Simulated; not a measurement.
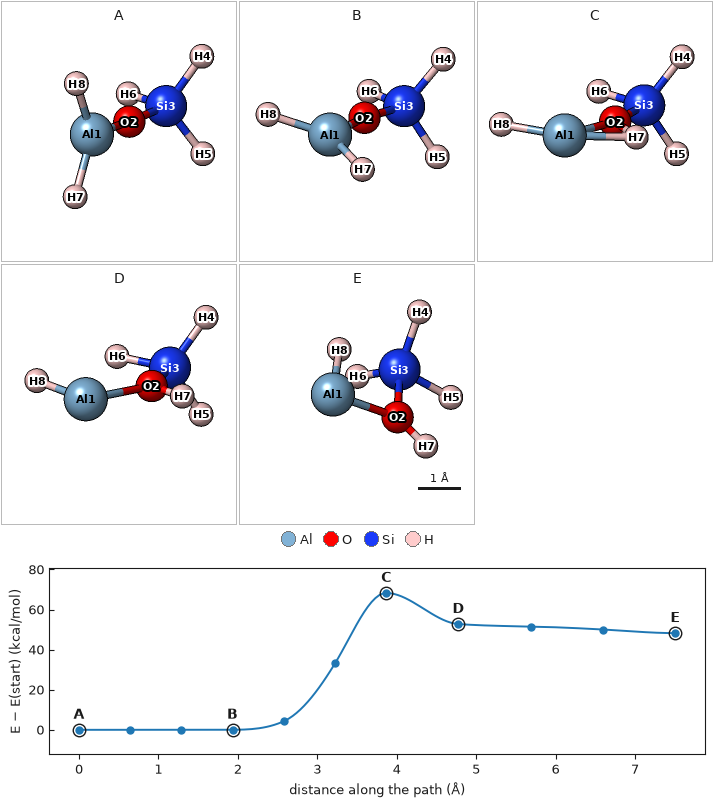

A search for the minimum-energy path of AlSiH$_{5}$O by the nudged elastic band. Images are numbered from 0 (start) to 10 (end). Frames A to E are images 0, 3, 6, 7, 10. A ball-and-stick model, seen from a free direction.

Theory: RKS BLYP-D4/def2-SVP. Set-up: 9 movable images; climbing image; force threshold 0.05 eV/Å; iteration limit 60; starting path through a guess of the saddle point.

> Read off the barrier and say what moves.

The highest point, image 6, lies 68.3 kcal/mol above the start and 20.0 kcal/mol above the end; the end is at +48.2 kcal/mol relative to the start. A hydrogen atom shifts from one atom to another. Breaking: Al1–H7 (1.59 → 1.76 at the top → 2.78 Å). Forming: O2–H7 (2.83 → 1.29 at the top → 0.98 Å). The band is converged. At the top, the vibrational analysis gives one imaginary mode (1340i cm⁻¹), as a transition state must have.

Cost: 8.8 min on 1 thread of Arm Neoverse V1, on a shared host, peak memory 0.15 GiB.
